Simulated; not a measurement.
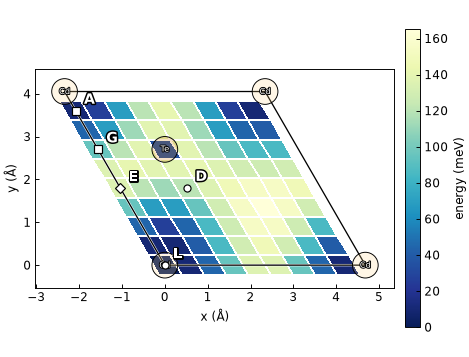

Si on a two-dimensional sheet of CdTe of the honeycomb type (2 atoms of substrate and one adsorbate in a 1 × 1 cell). 
- Si is moved over the surface cell at a fixed height above a rigid substrate; the origin of the map has the adsorbate above Cd1; the height is held at 3.30 Å.
- Places are given modulo a cell vector. The map is drawn in real space over the plane of the surface.
- The grid has 9 × 9 points; 19 points were computed and 62 follow by symmetry.
- All energies are given in meV relative to the lowest grid point.
- Energies and slopes of some neighbouring points disagree (a jump in structure or state, or too coarse a mesh). The magnetic moment jumps between some neighbouring points. With one adsorbate in each 1 × 1 cell, its nearest image is 4.7 Å away, so neighbouring adsorbates interact. At a fixed height the lowest place need not be the adsorption site.
- Computed with an electronic-structure code, DFT PBE+D3(BJ), scalar-relativistic, plane waves, PAW. Settings: cutoff 420 eV, k-mesh 6×6×1, gaussian smearing 0.05 eV, spin-polarised.

Drawn: one coloured cell a grid point, labelled circles for the atoms of the top layer, the outline of one cell of the plane, lettered points.

**Rank the lettered points by energy, lowest first.**

L (0 meV), A (10 meV), G (95 meV), D (120 meV), E (136 meV).

PAW datasets: the set soft_1.

Cost: the run behind this (3 atoms in its input) took 16 min (wall time) on one thread of Arm Neoverse V1. The command was `dft run input.yaml --threads 1 --pin off --max-ram 3072MiB --backend cpu --events-out ev --progress --plain --runs-dir out`. The host was shared with other jobs. The program was a development build.
